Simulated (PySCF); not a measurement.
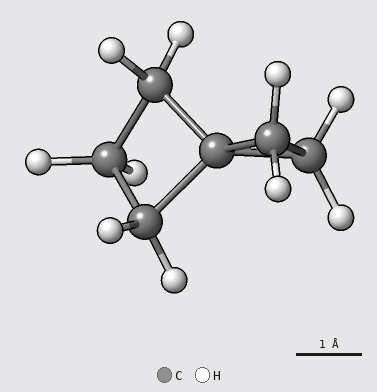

C₆H₁₀, before the relaxation. A ball-and-stick model, seen at a tilt.

The start comes from MMFF94s. Its atoms were then displaced at random by about 0.03 Å.

The calculation used PySCF 2.14.0, density-fitted response routines, PBE0-D3(BJ)/def2-SVP geometry optimisation, gas phase.

```xyz
16

C     1.7569   -0.4926   -0.0808
C     0.6558   -0.4115    1.0498
C    -0.3369    0.0976    0.0090
C     0.9165    0.6184   -0.8385
C    -1.5318   -0.5995   -0.4585
C    -1.6100    0.7649    0.2728
H     1.8009   -1.3890   -0.6049
H     2.7486   -0.0595    0.1507
H     0.8939    0.3381    1.9086
H     0.4569   -1.3805    1.5336
H     1.0630    1.6470   -0.6124
H     0.7429    0.4561   -1.8853
H    -1.8216   -0.5691   -1.5181
H    -1.9092   -1.4495    0.1331
H    -1.8749    1.5894   -0.3078
H    -1.9855    0.8058    1.3152
```

Q: Where does the relaxation end?

A: The largest moves after the best rigid fit, 0.11 Å, are those of C1 and H11. By element the largest moves are H 0.11 Å, C 0.11 Å. Near-neighbour distances that change, for instance: C3–C4 1.600 → 1.526 Å, C2–H9 1.165 → 1.102 Å, C1–H7 1.039 → 1.100 Å, C6–H15 1.043 → 1.095 Å. Bond angles that change, for instance: C4–C1–H8 107.5° → 117.3°, C1–C4–H11 120.2° → 112.3°, C3–C4–H12 109.9° → 117.3°. After 6 geometry steps the energy has fallen by 63.3 kJ/mol.

Final geometry:

```xyz
16

C     1.7555   -0.3814   -0.0552
C     0.6762   -0.4626    1.0472
C    -0.3140    0.1214    0.0431
C     0.8334    0.5584   -0.8633
C    -1.5717   -0.5451   -0.4142
C    -1.6273    0.7823    0.2919
H     1.8969   -1.3487   -0.5604
H     2.7428    0.0073    0.2338
H     0.8769    0.2306    1.8801
H     0.4462   -1.4560    1.4624
H     1.0912    1.6206   -0.7205
H     0.7266    0.3644   -1.9419
H    -1.7811   -0.5676   -1.4882
H    -1.9092   -1.4338    0.1281
H    -1.8752    1.6714   -0.2964
H    -2.0016    0.8049    1.3199
```

The end point in the same view:

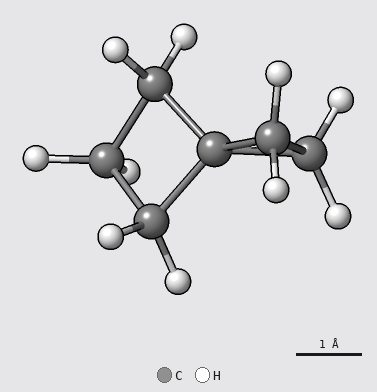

Run time: the PBE0-D3(BJ)/def2-SVP geometry optimisation behind this (16 atoms in its input) took 43 s of wall time on one thread of Arm Neoverse V1, with a peak memory of 0.58 GiB. The host was shared with other jobs, which can slow a run.
